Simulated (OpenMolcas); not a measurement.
# Excited-state calculation, with input and output: PF$_{3}$ (part 1 of 2)

PF$_{3}$, SMILES FP(F)F, computed with MC-PDFT (tLSDA)/ANO-RCC-VDZ, DKH2 (OpenMolcas 26.06).

The geometry comes from this level: PBE0-D4/def2-TZVP.

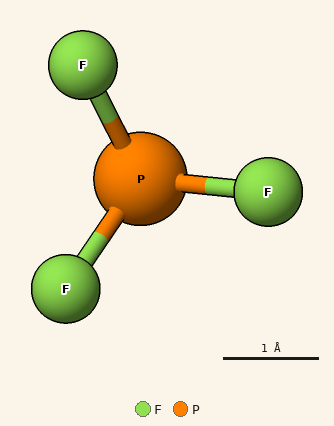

Fig. 1: The structure as given in the input (ball-and-stick view, seen on its broad side). Bond lengths as drawn: F–P 1.57 Å.

**Key numbers**

```tsv
quantity	value
outcome	converged
total energy	−639.663750 hartree
basis functions	40
hardware	1 thread of Intel Xeon @ 2.50GHz (Skylake/Cascade Lake), 160 GiB of memory available, shared host
wall time	6 s
peak memory	0.084 GiB
```

**Input**
```
&GATEWAY
COORD=input.xyz
BASIS=ANO-RCC-VDZ
GROUP=NoSym
RICD
&SEWARD
GRIDINPUT
Grid=UltraFine
End of Grid
&RASSCF
FILEORB=$CurrDir/step2.RasOrb
SPIN=1
NACTEL=4 0 0
INACTIVE=19
RAS2=4
CIROOT=3 3 1
ORBLISTING=Nothing
ORBAPPEAR=Compact
XMSI
&MCPDFT
KSDFT=T:LSDA
MSPDFT
```

**File input.xyz**
```
4

F      0.834400    -0.663200     0.874500
P     -0.297500     0.314600     0.392300
F     -1.061900    -0.696500    -0.536900
F      0.525000     1.045200    -0.730000
```

Launched with:
```bash
export MOLCAS_MEM=1860
pymolcas step8.inp > step8.log
```

**What the program printed**
```
--- Start Module: gateway ---

                                              &GATEWAY

                       available to each process: 1.9 GB of memory, 1 thread

++    Symmetry information:
      ---------------------

                    Character Table for C1

                             E
                    a        1  x, y, xy, Rz, z, xz, Ry, yz, Rx, I
--

++    Basis set information:
      ----------------------

      Basis set label: F.ANO-RCC...3S2P.

      Electronic valence basis set:
      ------------------
      Associated Effective Charge   9.000000 au
      Associated Actual Charge      9.000000 au
      Nuclear Model: Point charge

      Shell  nPrim  nBasis  Cartesian Spherical Contaminant
         s      14       3        X
         p       9       2        X

      Basis set label: P.ANO-RCC...4S3P.

      Electronic valence basis set:
      ------------------
      Associated Effective Charge  15.000000 au
      Associated Actual Charge     15.000000 au
      Nuclear Model: Point charge

      Shell  nPrim  nBasis  Cartesian Spherical Contaminant
         s      17       4        X
         p      12       3        X

      Basis set label: F.ANO-RCC...3S2P.

      Electronic valence basis set:
      ------------------
      Associated Effective Charge   9.000000 au
      Associated Actual Charge      9.000000 au
      Nuclear Model: Point charge

      Shell  nPrim  nBasis  Cartesian Spherical Contaminant
         s      14       3        X
         p       9       2        X
--

++    Molecular structure info:
      -------------------------

                    ************************************************
                    **** Cartesian Coordinates / bohr, angstrom ****
                    ************************************************

     Center  Label                x              y              z                     x              y              z
        1      F1               1.576787      -1.253266       1.652565              0.834400      -0.663200       0.874500
        2      P2              -0.562194       0.594508       0.741340             -0.297500       0.314600       0.392300
        3      F3              -2.006700      -1.316194      -1.014594             -1.061900      -0.696500      -0.536900
        4      F4               0.992106       1.975142      -1.379500              0.525000       1.045200      -0.730000

                    ***************************************
                    *    InterNuclear Distances / bohr    *
                    ***************************************

               1 F1            2 P2            3 F3            4 F4
    1 F1       0.000000
    2 P2       2.969822        0.000000
    3 F3       4.467559        2.969964        0.000000
    4 F4       4.467426        2.969841        4.467537        0.000000

                    *******************************************
                    *    InterNuclear Distances / angstrom    *
                    *******************************************

               1 F1            2 P2            3 F3            4 F4
    1 F1       0.000000
    2 P2       1.571562        0.000000
    3 F3       2.364130        1.571637        0.000000
    4 F4       2.364060        1.571572        2.364119        0.000000

                    **************************************
                    *    Valence Bond Angles / degree    *
                    **************************************
                          Atom centers                 Phi
                      1 F1       2 P2       3 F3        97.55
                      1 F1       2 P2       4 F4        97.55
                      3 F3       2 P2       4 F4        97.55
--

            Nuclear Potential Energy            190.76209246 au

--- Stop Module: gateway /rc=_RC_ALL_IS_WELL_ ---

--- Start Module: seward ---

                                              &SEWARD

                       available to each process: 1.9 GB of memory, 1 thread

               SEWARD will generate:
                  Multipole Moment integrals up to order  2
                  Kinetic Energy integrals
                  Nuclear Attraction integrals (point charge)
                  One-Electron Hamiltonian integrals
                  Velocity integrals
                  Relativistic Douglas-Kroll-Hess integrals:
                    - Parametrization         : EXP
                    - DKH order of Hamiltonian: 2
                    - DKH order of Properties : 0
                         - multipole moment operators
                         - electric potential operators
                         - contact operators
                  Orbital angular momentum around ( -0.0765   0.0810   0.1009 )
                  Velocity quadrupole around ( -0.0765   0.0810   0.1009 )
                  Atomic mean-field integrals
                  RI decomposed two-electron repulsion integrals stored Cholesky style
                   - acCD auxiliary basis
                   - CD Threshold:   1.00E-04

                   Integrals are discarded if absolute value <: 1.00E-14
                   Integral cutoff threshold is set to       <: 1.00E-16

            Nuclear Potential Energy            190.76209246 au

      Basis set specifications :
      Symmetry species         a
      Basis functions           40

--- Stop Module: seward /rc=_RC_ALL_IS_WELL_ ---
--- Module seward spent 1 second ---

--- Start Module: rasscf ---

                                              &RASSCF

                       available to each process: 1.9 GB of memory, 1 thread

      Header of the ONEINT file:
      --------------------------

      OrdInt status: non-squared

      Cartesian coordinates in angstrom:
      -----------------------------------------------------
      No.  Label        X            Y            Z
      -----------------------------------------------------
       1   F1         0.83440000  -0.66320000   0.87450000
       2   P2        -0.29750000   0.31460000   0.39230000
       3   F3        -1.06190000  -0.69650000  -0.53690000
       4   F4         0.52500000   1.04520000  -0.73000000
      -----------------------------------------------------
      Nuclear repulsion energy =  190.76209246

++    Wave function specifications:
      -----------------------------

      Number of closed shell electrons          38
      Number of electrons in active shells       4
      Max number of holes in RAS1 space          0
      Max nr of electrons in RAS3 space          0
      Number of inactive orbitals               19
      Number of active orbitals                  4
      Number of secondary orbitals              17
      Spin quantum number                      0.0
      State symmetry                             1
--

++    Orbital specifications:
      -----------------------

      Symmetry species                           1
                                                 a
      Frozen orbitals                            0
      Inactive orbitals                         19
      Active orbitals                            4
      RAS1 orbitals                              0
      RAS2 orbitals                              4
      RAS3 orbitals                              0
      Secondary orbitals                        17
      Deleted orbitals                           0
      Number of basis functions                 40
--

++    CI expansion specifications:
      ----------------------------

      Number of CSFs                            20
      Number of spin combinations               21
      Number of determinants                    36
      Number of root(s) required                 3
      Root chosen for geometry opt.              3
      CI roots used                              1     2     3
      weights                                0.333 0.333 0.333
      highest root included in the CI            3
      max. size of the explicit Hamiltonian     20
--

++    Optimization specifications:
      ----------------------------

      RASSCF algorithm: LK RI/DF
      Maximum number of macro iterations       200
      Maximum number of SX iterations          100
      Threshold for RASSCF energy            1.000E-08
      Threshold for max MO rotation          1.000E-01
      Threshold for max BLB element          1.000E-04
      Level shift parameter                  5.000E-01
      Make Quasi-Newton update
--

      The MO-coefficients are taken from the file:
      step2.RasOrb
      Title: RASSCF average (pseudo-natural) orbitals

      Total molecular charge    0.00

      ************************************************************************************************************************
      *                                            Wave function control section                                             *
      ************************************************************************************************************************

                                         RASSCF iterations: Energy and convergence statistics
                                         ----------------------------------------------------

          iter iter root      energy       change     param      element    value   shift minimum  type update hh:mm:ss
 Nr of preliminary CI iterations:   1
        1   1    3    0  -639.89671543    0.00E+00  -6.32E-06   17  22 1  3.46E-06   0.21   0.00    SX    NO    0:00:00
        2   1    2    0  -639.89671543   -9.25E-11  -6.37E-06   15  28 1  1.54E-06   0.21   0.00    SX    NO    0:00:00
        3   1    2    0  -639.89671543   -2.43E-11  -6.17E-06   15  21 1  1.17E-06   0.21   0.00    SX    NO    0:00:00
        4   1    2    0  -639.89671543   -1.06E-11  -6.00E-06   15  21 1  7.15E-07   0.21   0.00    SX    NO    0:00:00
      Convergence after  4 iterations
        5   1    2    0  -639.89671543   -3.30E-12  -6.00E-06   15  21 1  5.40E-07   0.21   0.00    SX    NO    0:00:00

 =======================================================================

           Do_Rotate.txt is found in scratch directory.
           Following properties are for XMS intermediate states.

 =======================================================================

      ************************************************************************************************************************
                                                      Wave function printout:
                       occupation of active orbitals, and spin coupling of open shells (u,d: Spin up or down)
      ************************************************************************************************************************

      Note: transformation to natural orbitals
      has been made, which may change the order of the CSFs.

      printout of CI-coefficients larger than  0.05 for root  1
      energy=    -640.140576
      conf/sym  1111     Coeff  Weight
             1  2200  -0.99541 0.99085
             6  2020   0.06089 0.00371
             8  2002   0.06089 0.00371

      printout of CI-coefficients larger than  0.05 for root  2
      energy=    -639.774789
      conf/sym  1111     Coeff  Weight
             2  2ud0   0.97573 0.95204
             3  2u0d   0.18824 0.03543
             5  u20d   0.10365 0.01074

      printout of CI-coefficients larger than  0.05 for root  3
      energy=    -639.774781
      conf/sym  1111     Coeff  Weight
             2  2ud0  -0.18824 0.03543
             3  2u0d   0.97574 0.95207
             4  u2d0  -0.10353 0.01072

      Natural orbitals and occupation numbers for root  1
      sym 1:   1.997975   1.983707   0.009159   0.009159

      Natural orbitals and occupation numbers for root  2
      sym 1:   1.987621   1.016515   0.983322   0.012543

      Natural orbitals and occupation numbers for root  3
      sym 1:   1.987655   1.012701   0.012410   0.987235

      ************************************************************************************************************************
      *                                                    Final results                                                     *
      ************************************************************************************************************************

++    Final optimization conditions:
      ------------------------------

      Average CI energy                            -639.89671543
      RASSCF energy for state  3                   -639.77478114
      Super-CI energy                                -0.00000000
      RASSCF energy change                           -0.00000000
      Max change in MO coefficients              -4.627E-06
      Max non-diagonal density matrix element    -5.998E-06
      Maximum BLB matrix element                  5.402E-07
      (orbital pair  15,  21 in symmetry   1)
      Norm of electronic gradient            6.803E-02
--

      Final state energy(ies):
      ------------------------

::    RASSCF root number  1 Total energy:   -640.14057645
::    RASSCF root number  2 Total energy:   -639.77478869
::    RASSCF root number  3 Total energy:   -639.77478114
      Von Neumann Entropy (Root   1) =  0.08434

      Mulliken population analysis for root number:  1
      -----------------------------------------------

++    Molecular charges:
      ------------------

      Mulliken charges per centre
      ---------------------------

                F1      P2      F3      F4
      Total    9.4895 13.5314  9.4895  9.4895

      N-E     -0.4895  1.4686 -0.4895 -0.4895

      Total electronic charge=   42.000000

      Total            charge=   -0.000000
--

      Expectation values of various properties for root number:  1
      -----------------------------------------------------------

++    Molecular properties:
      ---------------------

      Charge (e):
                      =   -0.0000
      Dipole Moment (debye):
      Origin of the operator (angstrom)=   -0.0405    0.0428    0.0534
                   X= -1.2794E+00               Y=  1.3530E+00               Z=  1.6875E+00           Total=  2.5129E+00
      Quadrupole Moment (debye*angstrom):
      Origin of the operator (angstrom)=   -0.0405    0.0428    0.0534
                  XX= -3.0696E+01              XY= -8.6675E-01              XZ= -1.0809E+00              YY= -3.0599E+01
                  YZ=  1.1426E+00              ZZ= -3.0090E+01
      In traceless form (debye*angstrom)
                  XX= -3.5137E-01              XY= -1.3001E+00              XZ= -1.6213E+00              YY= -2.0593E-01
                  YZ=  1.7139E+00              ZZ=  5.5730E-01
--

      LoProp population analysis for root number:  1
      -----------------------------------------------

++    LoProp analysis:
      ----------------
```
